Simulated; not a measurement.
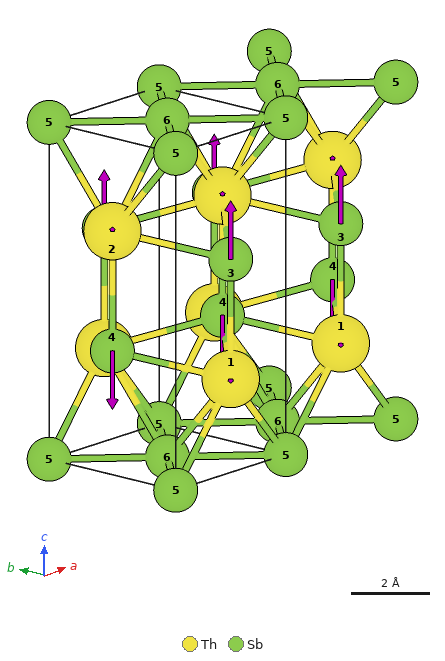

A relaxation of crystalline ThSb2 (built on the UAs2 type). The starting structure is drawn; purple arrows show the displacements (the part carried along by the change of the cell is left out), magnified 50 times.

A ball-and-stick model of the cell of the calculation, repeated 2 × 1 × 1 with one cell outlined, seen from a free direction.

The calculation used DFT PBEsol, scalar-relativistic, plane waves, PAW.

The input:
```yaml
crystal:
  lattice:
    - [4.3431291668, 0.0, 0.0]
    - [0.0, 4.3431291668, 0.0]
    - [0.0, 0.0, 9.0905426662]
  atoms:
    - { symbol: Th, position: [0.5, 0.0, 0.2771556187] }
    - { symbol: Th, position: [0.0, 0.5, 0.7228443813] }
    - { symbol: Sb, position: [0.5, 0.0, 0.6326880428] }
    - { symbol: Sb, position: [0.0, 0.5, 0.3673119572] }
    - { symbol: Sb, position: [0.0, 0.0, 0.0] }
    - { symbol: Sb, position: [0.5, 0.5, 0.0] }
basis:
  ecutwfc: 420
  ecutrho_ratio: 4
kpoints:
  mp_grid: { grid: [6, 6, 4] }
hamiltonian:
  xc: pbesol
scf:
  occupations: { method: gaussian, width: 0.05 }
output:
  forces: true
  stress: true
  eigenvalues: true
relax:
  f_tol: 0.01
  max_steps: 40
  cell: { stress_tol: 0.1, fix: [volume] }
```

Launched with:
```bash
dft run input.yaml --threads 8 --pin off --max-ram 12288MiB --backend cpu --events-out ev --progress --plain --runs-dir out
```

**Describe the change and its energy.**

The largest moves relative to the cell, 0.032 Å, are those of Sb3 and Sb4. Sb3 goes along +c. By element the largest moves are Sb 0.032 Å, Th 0.003 Å. The drawn cell changes at constant volume: a = b 4.343 → 4.366 Å (+0.5 %), c 9.091 → 8.994 Å (−1.1 %). Among the contacts that change: Sb5–Sb6 3.071 → 3.087 Å, Th1–Sb5 3.326 → 3.312 Å, Th1–Sb4 3.179 → 3.185 Å. The space group stays P4/nmm (No. 129). After 2 accepted moves (3 points after the start) the energy has fallen by 1.0 meV per atom. Largest force component: 0.075 eV/Å at the start, 0.0067 eV/Å at the end. The pressure goes from 0.21 to 0.09 GPa. The SCF was repeated once at an unchanged geometry on a basis and grid sized afresh for the cell, which shifted the energy by less than 0.05 meV per atom at most.

Timing: the PBEsol fixed-volume relaxation behind this (6 atoms in its input) took 11 s of wall time on 8 threads (processor not recorded). The program was a development build.
